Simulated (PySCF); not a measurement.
# NMR shielding calculation, with input and output: C₄H₉SSi (charge +1)

- system: C₄H₉SSi, charge +1
- method: GIAO BHandHLYP/pcSseg-1 NMR shielding, non-relativistic, gas phase (PySCF 2.14.0)

The geometry comes from this level: GFN2-xTB. Figures and captions count atoms from 1; the log counts them from 0 in places.

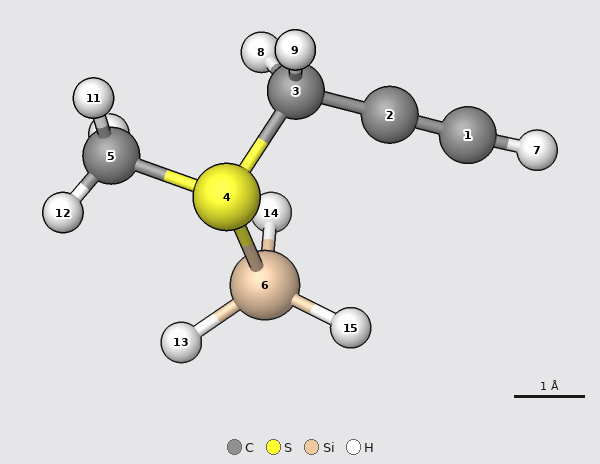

The input geometry (ball-and-stick view, seen at a tilt; atoms are numbered from 1 in the order of the input). Bond lengths as drawn: C–C 1.20 to 1.44 Å, C–H 1.05 to 1.09 Å, C–S 1.82 to 1.85 Å, H–Si 1.45 to 1.46 Å and S–Si 2.31 Å.

Input
```
{"job": {"kind": "nmr", "xc": "BHandHLYP", "basis": "pcSseg-1", "pop": false}, "charge": 1, "multiplicity": 1}
C      2.685433    -1.360142    -0.006714
C      1.963628    -0.431099    -0.233491
C      1.092901     0.682900    -0.501744
S     -0.258078     0.773716     0.762368
C     -1.567316     1.552907    -0.225483
Si    -0.949874    -1.431047     0.780035
H      3.348063    -2.156579     0.167552
H      0.627437     0.588572    -1.483445
H      1.643239     1.623046    -0.436199
H     -1.824762     0.940186    -1.084188
H     -1.217508     2.531176    -0.543774
H     -2.430594     1.678157     0.421355
H     -2.325902    -1.224412     1.215744
H     -0.794305    -1.768743    -0.630498
H     -0.003257    -1.990358     1.726637
```

The first line tells a small driver script what to run in PySCF; the rest is the geometry in Å.

Launched with:
```bash
OMP_NUM_THREADS=1 python <driver script> task.json out
```

Log
```
coarse grid: 13176 points
cycle   1  E = -844.9447968097  dE =  8.804e-01  |g| = 4.114e-01  |ddm| = 3.547e+00
cycle   2  E = -844.9658846303  dE = -2.109e-02  |g| = 3.542e-01  |ddm| = 9.437e-01
cycle   3  E = -844.9954875555  dE = -2.960e-02  |g| = 1.171e-01  |ddm| = 3.987e-01
cycle   4  E = -844.9985359155  dE = -3.048e-03  |g| = 4.461e-02  |ddm| = 1.107e-01
cycle   5  E = -844.9990082211  dE = -4.723e-04  |g| = 5.374e-03  |ddm| = 3.978e-02
cycle   6  E = -844.9990157514  dE = -7.530e-06  |g| = 1.506e-03  |ddm| = 8.885e-03
final grid: 116856 points
cycle   7  E = -845.0285663512  dE = -1.213e-05  |g| = 2.435e-03  |ddm| = 1.545e-02
cycle   8  E = -845.0285669437  dE = -5.925e-07  |g| = 1.935e-03  |ddm| = 4.274e-03
cycle   9  E = -845.0285678090  dE = -8.654e-07  |g| = 4.549e-04  |ddm| = 1.689e-03
cycle  10  E = -845.0285678552  dE = -4.619e-08  |g| = 1.477e-04  |ddm| = 4.077e-04
cycle  11  E = -845.0285678607  dE = -5.426e-09  |g| = 4.319e-05  |ddm| = 1.372e-04
cycle  12  E = -845.0285678612  dE = -5.389e-10  |g| = 7.094e-06  |ddm| = 5.992e-05
```

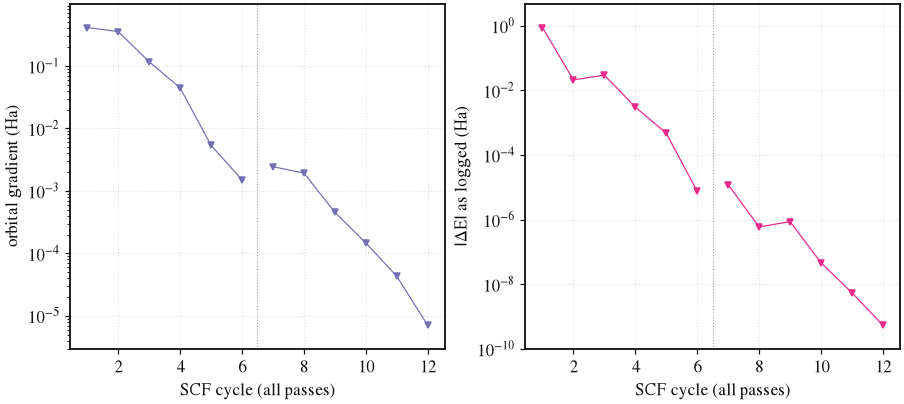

Convergence of the self-consistent field: orbital gradient and size of the energy change against the SCF cycle. The dotted line marks the change from a coarse to the final integration grid. The first 6 cycles use a coarse grid, the final grid takes over at cycle 7, and the field converges after 12 cycles in all.

```
converged SCF energy = -845.0285678612

GIAO shielding tensors (ppm)
atom      isotropic    diamagn.    paramagn.     s11        s22        s33       span
  0 C       89.993     258.107    -168.114     13.950     22.001    234.027    220.076
  1 C      115.475     264.260    -148.785     20.921     26.549    298.955    278.034
  2 C      150.581     252.976    -102.395    123.519    148.122    180.102     56.583
  3 S      541.955    1059.427    -517.472    415.881    522.682    687.303    271.422
  4 C      160.794     252.414     -91.620    138.935    155.431    188.016     49.082
  5 Si     373.209     878.441    -505.232    343.601    362.837    413.188     69.587
  6 H       28.897      33.019      -4.122     23.781     24.152     38.759     14.977
  7 H       28.539      30.723      -2.184     23.090     28.666     33.860     10.770
  8 H       27.274      27.052       0.222     21.473     26.222     34.128     12.655
  9 H       29.452      30.815      -1.363     24.359     27.883     36.114     11.755
 10 H       28.875      28.649       0.226     23.575     26.062     36.989     13.414
 11 H       29.114      28.773       0.341     23.907     25.552     37.883     13.976
 12 H       27.049      28.935      -1.887     23.170     25.425     32.552      9.381
 13 H       26.962      29.794      -2.832     23.643     25.971     31.274      7.631
 14 H       26.563      29.383      -2.820     22.667     25.233     31.790      9.122
```

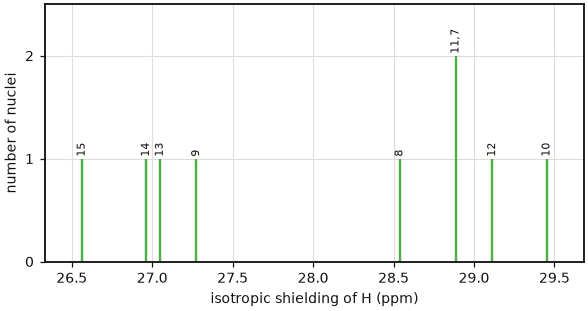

Isotropic shieldings of the hydrogen nuclei in this fixed geometry, labelled by atom number; shielding grows to the right, so chemical shift grows to the left. The least shielded is H15 (26.6 ppm), the most shielded H10 (29.5 ppm).

Key numbers

| quantity | value |
| --- | --- |
| outcome | converged |
| total energy | −845.028568 hartree |
| HOMO | −13.42 eV |
| LUMO | −4.48 eV |
| isotropic shielding, C | 90.0 to 160.8 ppm |
| isotropic shielding, S | 542.0 ppm |
| isotropic shielding, Si | 373.2 ppm |
| isotropic shielding, H | 26.6 to 29.5 ppm |
| hardware | 1 CPU thread, shared host |
| wall time | 15 s |
| peak memory | 0.71 GiB |

Hardware used: one thread of Arm Neoverse V2. The machine was shared with other jobs.
